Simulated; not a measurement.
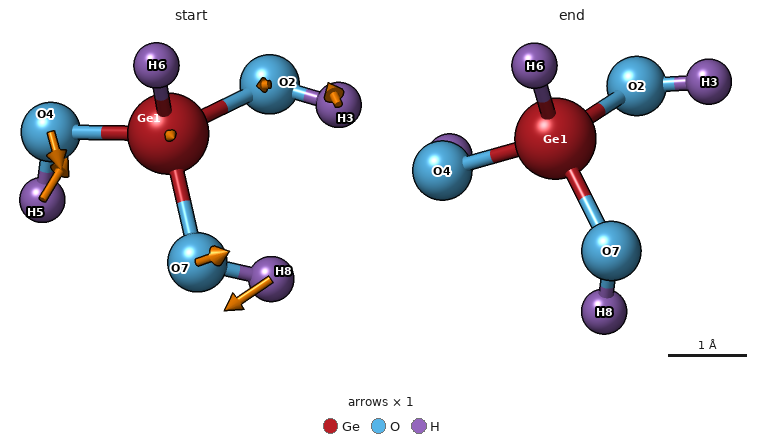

The structure of GeH₄O₃ before (left) and after (right) a relaxation, at one scale. The orange arrows give the displacements, at their true length.

A ball-and-stick model, seen at a tilt.

The run prepares the start of a later molecular dynamics calculation, from a guessed geometry.

These are results of RKS CAM-B3LYP/def2-SVP, not measurements.

The input:
```yaml
crystal:
  periodic: [false, false, false]
  atoms:
    - { symbol: Ge, position_ang: [0.0, 0.0, 0.0] }
    - { symbol: O, position_ang: [0.0, 0.0, 1.77] }
    - { symbol: H, position_ang: [-0.9095, -0.2814, 2.1071] }
    - { symbol: O, position_ang: [1.6691, 0.0, -0.5894] }
    - { symbol: H, position_ang: [1.9855, -0.9521, -0.7061] }
    - { symbol: H, position_ang: [-0.73, 1.2648, -0.5162] }
    - { symbol: O, position_ang: [-0.8337, -1.4443, -0.5894] }
    - { symbol: H, position_ang: [-1.2883, -1.91, 0.183] }
basis:
  gaussian: { orbitals: def2-SVP }
hamiltonian:
  xc: cam_b3lyp
relax:
  f_tol: 0.02
  max_steps: 40
output:
  orbitals: {}
```

Command:
```bash
dft run input.yaml --threads 2 --pin off --max-ram 3072MiB --backend cpu --events-out ev --progress --plain --runs-dir out
```

Question: What changed between the two?

Answer: After 14 accepted moves (18 points after the start) the energy has fallen by 0.315 eV. Largest force component: 2 eV/Å at the start, 0.0086 eV/Å at the end. The line search rejected the trial steps at points 7, 11, 14, 17 of the run, counted from 0. H8 moves most after the best rigid fit: 0.75 Å. By element the largest moves are H 0.75 Å, O 0.56 Å, Ge 0.16 Å. Near-neighbour distances that change, for instance: O2–H3 1.010 → 0.965 Å, O4–H5 1.010 → 0.966 Å, Ge1–H6 1.549 → 1.522 Å, Ge1–O4 1.770 → 1.757 Å. Bond angles that change, for instance: O2–Ge1–O4 109.4° → 102.8°, Ge1–O2–H3 109.5° → 114.5°, O2–Ge1–H6 109.5° → 114.2°. Among other motions, groups turn about Ge1–O7 by about 90°, Ge1–O4 by about 85°.

The CAM-B3LYP/def2-SVP relaxation behind this (8 atoms in its input) took 53 s on 2 threads of Arm Neoverse V1, with a peak memory of 0.23 GiB. The host was shared, so the time is rough. The program was a development build.
